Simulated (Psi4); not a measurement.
# Property calculation, with input and output: Si₃H₇

System: Si₃H₇, multiplicity 2, SMILES [SiH3][SiH][SiH3].
Method: PBE0/aug-cc-pVDZ, UKS (Psi4 1.11).

The geometry comes from this level: PBE0-D4/def2-TZVP.

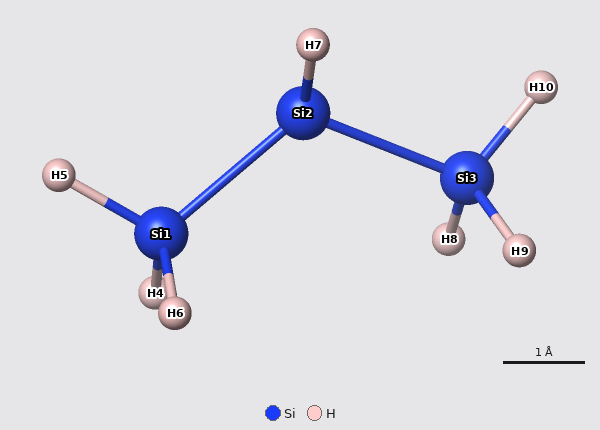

**Figure 1.** The structure (ball-and-stick view, seen at a tilt; atoms are numbered from 1 in the order of the input). Bond lengths as drawn: H–Si 1.49 Å and Si–Si 2.32 Å.

**The input (calc.in)**
```
memory 1600 mb

molecule m {
  0 2
  Si    -1.326900     0.854900    -1.209200
  Si     0.719400    -0.131600    -0.719600
  Si     1.000400    -1.003300     1.416100
  H     -2.411900    -0.065200    -0.777100
  H     -1.443700     1.089800    -2.673000
  H     -1.505500     2.157900    -0.508900
  H      1.885800     0.672200    -1.184600
  H     -0.178100    -1.849500     1.741300
  H      1.115000     0.064100     2.449300
  H      2.228500    -1.840300     1.468800
  symmetry c1
}

set globals {
  basis                aug-cc-pVDZ
  reference            uks
  puream               true
  scf_type             pk
  dft_radial_points    35
  dft_spherical_points 110
  maxiter              100
}

E, wfn = energy("pbe0", return_wfn=True)
oeprop(wfn, "DIPOLE", "QUADRUPOLE", "MULLIKEN_CHARGES", "LOWDIN_CHARGES", title="PBE0")
print_variables()
```

Hardware: 1 thread of Intel Xeon @ 2.50GHz (Skylake/Cascade Lake), 16 GiB of memory available, shared host.

Launched with:
```bash
psi4 calc.in calc.out -n 1
```

**The program's output**
```
Psi4 1.11 release

   => Loading Basis Set <=

    Name: AUG-CC-PVDZ
    Role: ORBITAL
    Keyword: BASIS

         ---------------------------------------------------------
                                   SCF
                              UKS Reference
                        1 Threads,   1525 MiB Core
         ---------------------------------------------------------

  ==> Geometry <==

    Molecular point group: c1
    Full point group: C1

    Geometry (in Angstrom), charge = 0, multiplicity = 2:

       Center              X                  Y                   Z               Mass
    ------------   -----------------  -----------------  -----------------  -----------------
         SI          -1.444279176046     0.938459939944    -1.057264518499    27.976926534650
         SI           0.602020823954    -0.048040060056    -0.567664518499    27.976926534650
         SI           0.883020823954    -0.919740060056     1.568035481501    27.976926534650
         H           -2.529279176046     0.018359939944    -0.625164518499     1.007825032230
         H           -1.561079176046     1.173359939944    -2.521064518499     1.007825032230
         H           -1.622879176046     2.241459939944    -0.356964518499     1.007825032230
         H            1.768420823954     0.755759939944    -1.032664518499     1.007825032230
         H           -0.295479176046    -1.765940060056     1.893235481501     1.007825032230
         H            0.997620823954     0.147659939944     2.601235481501     1.007825032230
         H            2.111120823954    -1.756740060056     1.620735481501     1.007825032230

  Running in c1 symmetry.

  Rotational constants: A =      0.37632  B =      0.06377  C =      0.05700 [cm^-1]
  Rotational constants: A =  11281.66737  B =   1911.88882  C =   1708.87432 [MHz]
  Nuclear repulsion =  181.672879634674331

  Charge       = 0
  Multiplicity = 2
  Electrons    = 49
  Nalpha       = 25
  Nbeta        = 24

  ==> Algorithm <==

  SCF Algorithm Type is PK.
  DIIS enabled.
  MOM disabled.
  Fractional occupation disabled.
  Guess Type is SAD.
  Energy threshold   = 1.00e-06
  Density threshold  = 1.00e-06
  Integral threshold = 1.00e-12

  ==> Primary Basis <==

  Basis Set: AUG-CC-PVDZ
    Blend: AUG-CC-PVDZ
    Number of shells: 68
    Number of basis functions: 144
    Number of Cartesian functions: 150
    Spherical Harmonics?: true
    Max angular momentum: 2

  ==> DFT Potential <==

   => LibXC <=

    Version 7.1.2

   => Composite Functional: PBE0 <=

    PBE0 Hyb-GGA Exchange-Correlation Functional

    Deriv               =              1
    GGA                 =           TRUE
    Meta                =          FALSE

    Exchange Hybrid     =           TRUE
    MP2 Hybrid          =          FALSE

   => Exchange Functionals <=

    0.7500   Perdew, Burke & Ernzerhof

   => Exact (HF) Exchange <=

    0.2500               HF

   => Correlation Functionals <=

    1.0000   Perdew, Burke & Ernzerhof

   => LibXC Density Thresholds  <==

    XC_HYB_GGA_XC_PBEH:  1.00E-15

   => Molecular Quadrature <=

    Radial Scheme          =       TREUTLER
    Pruning Scheme         =           NONE
    Nuclear Scheme         =       TREUTLER

    Blocking Scheme        =         OCTREE
    BS radius alpha        =              1
    Pruning alpha          =              1
    Radial Points          =             35
    Spherical Points       =            110
    Total Points           =          37838
    Total Blocks           =            374
    Max Points             =            255
    Max Functions          =            144
    Weights Tolerance      =       1.00E-15

  ==> Integral Setup <==

  Using in-core PK algorithm.
   Calculation information:
      Number of atoms:                  10
      Number of AO shells:              68
      Number of primitives:            208
      Number of atomic orbitals:       150
      Number of basis functions:       144

      Integral cutoff                 1.00e-12
      Number of threads:                 1

  Performing in-core PK
  Using 109004040 doubles for integral storage.
  We computed 2678547 shell quartets total.
  Whereas there are 2753031 unique shell quartets.

  ==> DiskJK: Disk-Based J/K Matrices <==

    J tasked:                  Yes
    K tasked:                  Yes
    wK tasked:                  No
    Memory [MiB]:             1029
    Schwarz Cutoff:          1E-12

  Cached 50.0% of DFT collocation blocks in 0.074 [GiB].

  Minimum eigenvalue in the overlap matrix is 2.3884454017E-04.
  Reciprocal condition number of the overlap matrix is 2.3868832998E-05.
    Using symmetric orthogonalization.

  ==> Pre-Iterations <==

  SCF Guess: Superposition of Atomic Densities via on-the-fly atomic UHF (no occupation information).

   -------------------------
    Irrep   Nso     Nmo
   -------------------------
     A        144     144
   -------------------------
    Total     144     144
   -------------------------

  ==> Iterations <==

                        Total Energy        Delta E     RMS |[F,P]|

   @UKS iter SAD:  -871.67378347051510   -8.71674e+02   0.00000e+00
   @UKS iter   1:  -872.17243423637126   -4.98651e-01   2.09731e-03 DIIS/ADIIS
   @UKS iter   2:  -872.21751712917330   -4.50829e-02   1.41127e-03 DIIS/ADIIS
   @UKS iter   3:  -872.25085504719675   -3.33379e-02   2.04645e-04 DIIS/ADIIS
   @UKS iter   4:  -872.25167319671766   -8.18150e-04   5.51916e-05 DIIS
   @UKS iter   5:  -872.25173816009203   -6.49634e-05   1.00597e-05 DIIS
   @UKS iter   6:  -872.25174115252310   -2.99243e-06   2.83508e-06 DIIS
   @UKS iter   7:  -872.25174140968545   -2.57162e-07   1.17782e-06 DIIS
   @UKS iter   8:  -872.25174144952337   -3.98379e-08   4.08435e-07 DIIS
  Energy and wave function converged.

  ==> Post-Iterations <==

   Electrons on quadrature grid:
      Nalpha   =   24.9998766011 ; deviation = -1.234e-04
      Nbeta    =   23.9999618683 ; deviation = -3.813e-05
      Ntotal   =   48.9998384694 ; deviation = -1.615e-04

   @Spin Contamination Metric:   4.836845874E-03
   @S^2 Expected:                7.500000000E-01
   @S^2 Observed:                7.548368459E-01
   @S   Expected:                5.000000000E-01
   @S   Observed:                5.000000000E-01

    Orbital Energies [Eh]
    ---------------------

    Alpha Occupied:

       1A    -66.272185     2A    -66.268874     3A    -66.268869
       4A     -5.344687     5A     -5.341257     6A     -5.341232
       7A     -3.682818     8A     -3.676549     9A     -3.676449
      10A     -3.675124    11A     -3.675052    12A     -3.674660
      13A     -3.674655    14A     -3.674571    15A     -3.674566
      16A     -0.598220    17A     -0.557853    18A     -0.492636
      19A     -0.378213    20A     -0.371644    21A     -0.365493
      22A     -0.363248    23A     -0.334791    24A     -0.303486
      25A     -0.225179

    Alpha Virtual:

      26A     -0.014554    27A     -0.005020    28A     -0.001265
      29A      0.005289    30A      0.015281    31A      0.017307
      32A      0.026888    33A      0.030701    34A      0.035944
      35A      0.038491    36A      0.039193    37A      0.047918
      38A      0.049022    39A      0.056469    40A      0.058713
      41A      0.065056    42A      0.066459    43A      0.091074
      44A      0.093090    45A      0.098196    46A      0.101953
      47A      0.105326    48A      0.114985    49A      0.120071
      50A      0.121940    51A      0.134618    52A      0.144201
      53A      0.151913    54A      0.159427    55A      0.173837
      56A      0.194003    57A      0.209778    58A      0.216899
      59A      0.232939    60A      0.243892    61A      0.260637
      62A      0.261598    63A      0.265397    64A      0.279631
      65A      0.288101    66A      0.291659    67A      0.304351
      68A      0.307170    69A      0.309363    70A      0.319550
      71A      0.324074    72A      0.348553    73A      0.353592
      74A      0.366181    75A      0.374605    76A      0.385764
      77A      0.400199    78A      0.412881    79A      0.422757
      80A      0.444298    81A      0.447734    82A      0.455926
      83A      0.459952    84A      0.481066    85A      0.486949
      86A      0.490295    87A      0.498393    88A      0.504650
      89A      0.513265    90A      0.514669    91A      0.536788
      92A      0.551105    93A      0.562324    94A      0.565171
      95A      0.566660    96A      0.583646    97A      0.588621
      98A      0.617256    99A      0.627636   100A      0.639925
     101A      0.643123   102A      0.672544   103A      0.692786
     104A      0.702747   105A      0.715486   106A      0.753181
     107A      0.756335   108A      0.761224   109A      0.813116
     110A      0.824080   111A      0.827083   112A      0.836766
     113A      0.838444   114A      0.886102   115A      1.002524
     116A      1.018363   117A      1.146007   118A      1.161712
     119A      1.196538   120A      1.204990   121A      1.213581
     122A      1.221026   123A      1.244607   124A      1.550849
     125A      1.570827   126A      1.653998   127A      1.664553
     128A      1.681025   129A      1.681576   130A      1.734509
     131A      1.752307   132A      1.761499   133A      1.812180
     134A      1.866340   135A      1.868333   136A      1.878514
     137A      1.892220   138A      1.920891   139A      1.931053
     140A      1.964818   141A      2.055334   142A      2.062937
     143A      2.066547   144A      2.116911

    Beta Occupied:

       1A    -66.269081     2A    -66.268932     3A    -66.268927
       4A     -5.341331     5A     -5.341307     6A     -5.340528
       7A     -3.675372     8A     -3.675294     9A     -3.674719
      10A     -3.674713    11A     -3.674686    12A     -3.674681
      13A     -3.673995    14A     -3.673906    15A     -3.671747
      16A     -0.587213    17A     -0.556346    18A     -0.476758
      19A     -0.375423    20A     -0.365734    21A     -0.363561
      22A     -0.360681    23A     -0.329299    24A     -0.297087

    Beta Virtual:

      25A     -0.104066    26A     -0.010413    27A     -0.000093
      28A      0.002461    29A      0.009426    30A      0.021593
      31A      0.026149    32A      0.031821    33A      0.034446
      34A      0.037350    35A      0.043268    36A      0.044250
      37A      0.050783    38A      0.053898    39A      0.060743
      40A      0.061830    41A      0.068122    42A      0.077223
      43A      0.095162    44A      0.103325    45A      0.104344
      46A      0.106305    47A      0.109910    48A      0.119078
      49A      0.122942    50A      0.124384    51A      0.135384
      52A      0.148482    53A      0.160319    54A      0.161700
      55A      0.179538    56A      0.207536    57A      0.212622
      58A      0.225108    59A      0.234798    60A      0.253093
      61A      0.263119    62A      0.266478    63A      0.267149
      64A      0.284740    65A      0.295130    66A      0.296379
      67A      0.308021    68A      0.311989    69A      0.312826
      70A      0.328447    71A      0.330068    72A      0.355089
      73A      0.358782    74A      0.368122    75A      0.381793
      76A      0.393350    77A      0.402980    78A      0.419872
      79A      0.424926    80A      0.451329    81A      0.457337
      82A      0.459995    83A      0.461866    84A      0.482693
      85A      0.492814    86A      0.493059    87A      0.506011
      88A      0.507641    89A      0.517221    90A      0.521236
      91A      0.545260    92A      0.559829    93A      0.564650
      94A      0.576709    95A      0.577188    96A      0.588969
      97A      0.595932    98A      0.631240    99A      0.633749
     100A      0.649480   101A      0.649909   102A      0.680085
     103A      0.699729   104A      0.709876   105A      0.720748
     106A      0.758766   107A      0.761537   108A      0.776888
     109A      0.815756   110A      0.826521   111A      0.833179
     112A      0.838471   113A      0.844447   114A      0.892648
     115A      1.006582   116A      1.023814   117A      1.150318
     118A      1.163975   119A      1.206097   120A      1.207376
     121A      1.218545   122A      1.224787   123A      1.249248
     124A      1.552155   125A      1.572674   126A      1.656078
     127A      1.666695   128A      1.681847   129A      1.683366
     130A      1.738627   131A      1.753777   132A      1.763842
     133A      1.812473   134A      1.867742   135A      1.870100
     136A      1.880304   137A      1.894214   138A      1.922535
     139A      1.933096   140A      1.968618   141A      2.058042
     142A      2.066137   143A      2.066971   144A      2.118144

    Final Occupation by Irrep:
              A
    DOCC [    24 ]
    SOCC [     1 ]
    NA   [    25 ]
    NB   [    24 ]

  @UKS Final Energy:  -872.25174144952337

   => Energetics <=

    Nuclear Repulsion Energy =            181.6728796346743309
    One-Electron Energy =               -1569.5786961652349873
    Two-Electron Energy =                 564.7012148010452393
    DFT Exchange-Correlation Energy =     -49.0471397200078272
    Empirical Dispersion Energy =           0.0000000000000000
    VV10 Nonlocal Energy =                  0.0000000000000000
    Total Energy =                       -872.2517414495233652

  UHF NO Occupations:
  HONO-2 :   23  A 1.9996823
  HONO-1 :   24  A 1.9983210
  HONO-0 :   25  A 1.0000000
  LUNO+0 :   26  A 0.0016790
  LUNO+1 :   27  A 0.0003177
  LUNO+2 :   28  A 0.0002436
  LUNO+3 :   29  A 0.0001318

Computation Completed

Properties will be evaluated at   0.000000,   0.000000,   0.000000 [a0]

Properties computed using the SCF density matrix

 Multipole Moments:

 ------------------------------------------------------------------------------------
     Multipole            Electronic (a.u.)      Nuclear  (a.u.)        Total (a.u.)
 ------------------------------------------------------------------------------------

 L = 1.  Multiply by 2.5417464519 to convert [e a0] to [Debye]
 Dipole X            :          1.0703504           -1.0599089            0.0104415
 Dipole Y            :         -0.7352975            0.7623855            0.0270880
 Dipole Z            :         -1.4696008            1.4793505            0.0097497
 Magnitude           :                                                    0.0306242

 ------------------------------------------------------------------------------------

	total time  =         37 seconds =       0.62 minutes

Properties will be evaluated at   0.000000,   0.000000,   0.000000 [a0]

Properties computed using the PBE0 density matrix

 Multipole Moments:

 ------------------------------------------------------------------------------------
     Multipole            Electronic (a.u.)      Nuclear  (a.u.)        Total (a.u.)
 ------------------------------------------------------------------------------------

 L = 1.  Multiply by 2.5417464519 to convert [e a0] to [Debye]
 Dipole X            :          1.0703504           -1.0599089            0.0104415
 Dipole Y            :         -0.7352975            0.7623855            0.0270880
 Dipole Z            :         -1.4696008            1.4793505            0.0097497
 Magnitude           :                                                    0.0306242

 L = 2.  Multiply by 1.3450342976 to convert [e a0^2] to [Debye ang]
 Quadrupole XX       :       -267.1142722          233.2905852          -33.8236870
 Quadrupole XY       :        135.6740729         -135.5912249            0.0828480
 Quadrupole XZ       :       -163.2681677          163.2154705           -0.0526972
 Quadrupole YY       :       -167.5570666          133.5721923          -33.9848743
 Quadrupole YZ       :        157.2297637         -157.3276270           -0.0978633
 Quadrupole ZZ       :       -303.5912187          269.6188883          -33.9723304
 Traceless XX        :        -21.0267531           21.1300299            0.1032769
 Traceless YY        :         78.5304526          -78.5883630           -0.0579104
 Traceless ZZ        :        -57.5036995           57.4583330           -0.0453665

 ------------------------------------------------------------------------------------
  Mulliken Charges: (a.u.)
   Center  Symbol    Alpha    Beta     Spin     Total
       1    SI     7.38987  7.47010 -0.08023 -0.85997
       2    SI     7.62332  6.50907  1.11425 -0.13240
       3    SI     7.38984  7.47008 -0.08024 -0.85993
       4     H     0.35843  0.35927 -0.00084  0.28230
       5     H     0.36266  0.35766  0.00500  0.27967
       6     H     0.38755  0.35535  0.03221  0.25710
       7     H     0.37965  0.40615 -0.02650  0.21421
       8     H     0.35849  0.35932 -0.00084  0.28219
       9     H     0.38752  0.35531  0.03222  0.25717
      10     H     0.36266  0.35769  0.00498  0.27965

   Total alpha = 25.00000, Total beta = 24.00000, Total charge =  0.00000

  Lowdin Charges: (a.u.)
   Center  Symbol    Alpha    Beta     Spin     Total
       1    SI     6.85485  6.75883  0.09602  0.38631
       2    SI     7.21318  6.50801  0.70517  0.27880
       3    SI     6.85488  6.75884  0.09604  0.38628
       4     H     0.56870  0.57087 -0.00217 -0.13956
       5     H     0.57231  0.57248 -0.00016 -0.14479
       6     H     0.58547  0.55815  0.02732 -0.14362
       7     H     0.62413  0.57133  0.05280 -0.19547
       8     H     0.56869  0.57086 -0.00217 -0.13955
       9     H     0.58548  0.55816  0.02732 -0.14364
      10     H     0.57230  0.57248 -0.00017 -0.14478

  Total alpha = 25.00000, Total beta = 24.00000, Total charge = -0.00000

  Variable Map:
  ----------------------------------------------------------------------------
  "CURRENT ENERGY"              =>    -872.251741449523
  "CURRENT REFERENCE ENERGY"    =>    -872.251741449523
  "DD SOLVATION ENERGY"         =>       0.000000000000
  "DFT FUNCTIONAL TOTAL ENERGY" =>    -872.251741449523
  "DFT TOTAL ENERGY"            =>    -872.251741449523
  "DFT VV10 ENERGY"             =>       0.000000000000
  "DFT XC ENERGY"               =>     -49.047139720008
  "GRID ELECTRONS ALPHA"        =>      24.999876601113
  "GRID ELECTRONS BETA"         =>      23.999961868302
  "GRID ELECTRONS TOTAL"        =>      48.999838469415
  "NUCLEAR REPULSION ENERGY"    =>     181.672879634674
  "ONE-ELECTRON ENERGY"         =>   -1569.578696165235
  "PCM POLARIZATION ENERGY"     =>       0.000000000000
  "PE ENERGY"                   =>       0.000000000000
  "SCF ITERATION ENERGY"        =>    -872.251741449523
  "SCF ITERATIONS"              =>       8.000000000000
  "SCF TOTAL ENERGY"            =>    -872.251741449523
  "TWO-ELECTRON ENERGY"         =>     564.701214801045
  "XC GRID RADIAL POINTS"       =>      35.000000000000
  "XC GRID SPHERICAL POINTS"    =>     110.000000000000
  "XC GRID TOTAL POINTS"        =>   37838.000000000000

  Array Variable Map:
  ----------------------------------------------------------------------------
  "CURRENT DIPOLE"              =>       0.010441515142 ... 0.009749714092 1 by 3
  "PBE0 DIPOLE"                 =>       0.010441515142 ... 0.009749714092 1 by 3
  "PBE0 QUADRUPOLE"             =>     -33.823687044087 ... -33.972330432671 1 by 6
  "SCF DIPOLE"                  =>       0.010441515142 ... 0.009749714092 1 by 3
  "SCF TOTAL ENERGIES"          =>    -871.673783470515 ... -872.251741449523 1 by 9

    Psi4 run time: 0:00:36.77
```

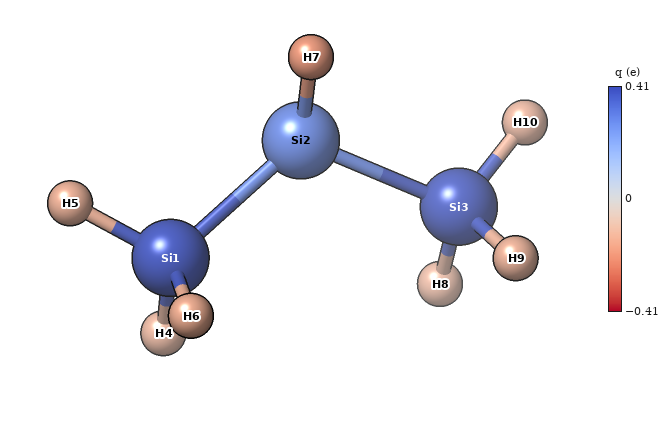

**Figure 2.** Löwdin charges, as the colour of each atom (ball-and-stick view, seen at a tilt; atoms are numbered from 1 in the order of the input). By element: Si +0.28 to +0.39 and H −0.20 to −0.14 e.

**Key numbers**

- outcome: converged
- total energy: −872.251741 hartree
- basis functions: 144
- ⟨S²⟩: 0.755
- dipole moment: 0.08 D
- wall time: 38 s
- peak memory: 1.2 GiB
